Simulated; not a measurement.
## Single-point calculation, with input and output: C₂H₉AlN

The run: single-point calculation of C₂H₉AlN, multiplicity 2. Method and program: MP2/def2-SVP, UHF.

The geometry was optimised with PBE0/def2-SVP.

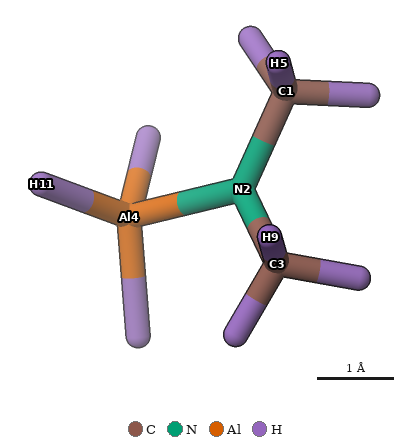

Fig. 1: The input geometry (stick view, seen at a tilt; atoms are numbered from 1 in the order of the input). Sticks mark near contacts. Bond lengths as drawn: Al–H 1.61 to 1.63 Å, Al–N 1.98 Å, C–H 1.10 to 1.11 Å and C–N 1.43 Å.

Input:
```yaml
crystal:
  periodic: [false, false, false]
  atoms:
    - {symbol: C, position_ang: [-0.412476, 0.459961, -1.455117]}
    - {symbol: N, position_ang: [-0.003929, 0.492297, -0.084858]}
    - {symbol: C, position_ang: [1.384314, 0.750058, 0.142947]}
    - {symbol: Al, position_ang: [-1.308488, 0.368869, 1.403943]}
    - {symbol: H, position_ang: [-0.116253, 1.387739, -1.978143]}
    - {symbol: H, position_ang: [0.087831, -0.376768, -1.979507]}
    - {symbol: H, position_ang: [-1.498989, 0.322030, -1.529731]}
    - {symbol: H, position_ang: [1.591292, 0.820598, 1.218717]}
    - {symbol: H, position_ang: [1.701513, 1.681454, -0.361010]}
    - {symbol: H, position_ang: [1.996025, -0.068468, -0.282767]}
    - {symbol: H, position_ang: [-1.607074, 1.967484, 1.446925]}
    - {symbol: H, position_ang: [-2.488089, -0.528373, 0.783613]}
    - {symbol: H, position_ang: [-0.422917, -0.192341, 2.621340]}
basis:
  gaussian:
    orbitals: def2-SVP
total_charge: 0
magnetization:
  spin_polarized: true
  initial_magnetization: 1
correlation:
  method: mp2
  frozen_orbitals: {Al: 5, C: 1, H: 0, "N": 1}
```

Hardware: 8 threads of Arm Neoverse V2, 24 GiB of memory available, shared host.

Run as:
```bash
dft run run.yaml --threads 8 --pin off --max-ram 17400MiB --events-out events.jsonl --progress --plain --runs-dir runs
```

Output:
```
Functional definition: HF
  name "HF"
  exchange = exact_x
  correlation = 0
1060 factors; integrals over basis functions are off by at most 1.5e-3 eV
mean field evaluation 1: about -10259.4563 eV, gradient 1.7e1 eV
mean field evaluation 2: about -10259.4643 eV, gradient 1.7e1 eV
mean field evaluation 4: about -10262.1195 eV, gradient 2.7e0 eV
mean field evaluation 8: about -10262.2273 eV, gradient 1.8e-1 eV
mean field evaluation 16: about -10261.2932 eV, gradient 5.5e0 eV
mean field -10262.22810909 eV, -377.1299270211 hartree, gradient 2.7e-6 eV, S^2 0.764056; 1 other end points of the search recorded, 0 dependent functions left out
8 core orbitals not correlated: weight in the atoms' cores, before any rotation towards them, 1.000 or more for the frozen orbitals, at most 0.000 for the correlated occupied ones
reference -10262.22810909 eV, -377.1299270211 hartree; 13, 12 occupied and 84, 85 virtual orbitals, 1060 factors
second order -13.86759051 eV of doubles, -0.00000000 eV of singles
Total energy: -10276.09569961 eV, -377.6395515727 hartree
```

Key numbers:

```json
{"quantity": "outcome", "value": "converged"}
{"quantity": "total energy", "value": "−377.639552 hartree"}
{"quantity": "SCF energy", "value": "−377.129927 hartree"}
{"quantity": "MP2 energy", "value": "−377.639552 hartree"}
{"quantity": "correlation energy", "value": "−0.509625 hartree"}
{"quantity": "basis functions", "value": "105"}
{"quantity": "⟨S²⟩", "value": "0.764"}
{"quantity": "SCF solution under orbital rotations", "value": "stable"}
{"quantity": "wall time", "value": "0.62 s (CPU time 3.8 s)"}
{"quantity": "peak memory", "value": "0.22 GiB"}
```
